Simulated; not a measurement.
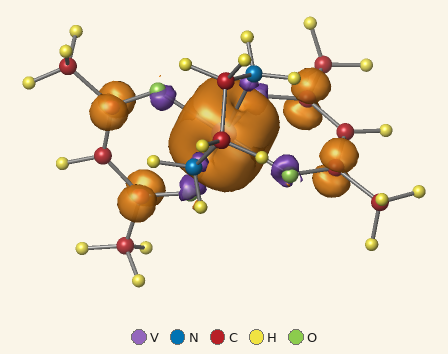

Figure 1: C12H22N2O4V (V(en)(acac)2) (quartet). Isosurfaces of the spin density (α minus β) at +0.03 (orange) and −0.03 e/Å³ (purple), seen from one side.

Geometry: PBE-D4/def2-SVP.

All numbers below come from an electronic-structure code, UKS PBE0-D4/def2-TZVP.

| atom | x (Å) | y (Å) | z (Å) |
| --- | --- | --- | --- |
| V | 0.0760 | 0.0012 | 0.0721 |
| N | 0.2709 | 0.0448 | 2.2694 |
| C | 1.6602 | -0.3189 | 2.6002 |
| C | 2.6129 | 0.3804 | 1.6282 |
| N | 2.2757 | -0.0102 | 0.2478 |
| H | 0.0242 | 0.9837 | 2.6131 |
| H | -0.4018 | -0.6215 | 2.6689 |
| H | 1.9454 | -0.0771 | 3.6496 |
| H | 1.7475 | -1.4181 | 2.4737 |
| H | 2.4697 | 1.4787 | 1.6993 |
| H | 3.6683 | 0.1593 | 1.9079 |
| H | 2.6295 | -0.9485 | 0.0137 |
| H | 2.6612 | 0.6500 | -0.4388 |
| O | -1.8975 | 0.0697 | 0.2557 |
| C | -2.6033 | 1.1334 | 0.4495 |
| C | -4.0927 | 0.9031 | 0.5848 |
| C | -2.0869 | 2.4510 | 0.5377 |
| C | -0.7308 | 2.8231 | 0.3719 |
| C | -0.3352 | 4.2828 | 0.4340 |
| O | 0.2335 | 1.9926 | 0.1400 |
| H | -4.6466 | 1.8180 | 0.8696 |
| H | -4.5018 | 0.5265 | -0.3780 |
| H | -4.2834 | 0.1077 | 1.3359 |
| H | -2.8098 | 3.2603 | 0.7149 |
| H | -1.1673 | 4.9399 | 0.7526 |
| H | 0.0159 | 4.6193 | -0.5664 |
| H | 0.5220 | 4.4178 | 1.1282 |
| O | 0.1708 | -1.9864 | 0.2563 |
| C | 0.3995 | -2.8279 | -0.6990 |
| C | 0.4798 | -4.2812 | -0.2841 |
| C | 0.5458 | -2.4730 | -2.0620 |
| C | 0.4390 | -1.1637 | -2.5951 |
| C | 0.5554 | -0.9524 | -4.0889 |
| O | 0.2405 | -0.0928 | -1.9021 |
| H | 0.7949 | -4.9470 | -1.1106 |
| H | 1.1850 | -4.3977 | 0.5668 |
| H | -0.5133 | -4.6220 | 0.0833 |
| H | 0.7227 | -3.2905 | -2.7757 |
| H | 0.8368 | -1.8730 | -4.6344 |
| H | 1.3010 | -0.1573 | -4.2996 |
| H | -0.4133 | -0.5842 | -4.4906 |

Which atoms carry the spin?

The unpaired spin (3 electrons) lies mostly on V1 (about 2.4), C15 (about 0.1), C32 (about 0.1), C18 (about 0.1) and C29 (about 0.1), in electrons by Hirshfeld's partition.

Timing: the PBE0-D4/def2-TZVP single point behind this (41 atoms in its input) needed 19 s (wall time) on one NVIDIA H100 GPU, with 2 threads of AMD EPYC 7R13. Command: `dft run in.yaml --threads 2 --pin off --events-out ev --progress --plain --max-ram 32768MiB --backend cuda --devices 0, --max-vram 18GiB`. The host and GPU were shared with other jobs. The program was a development build.
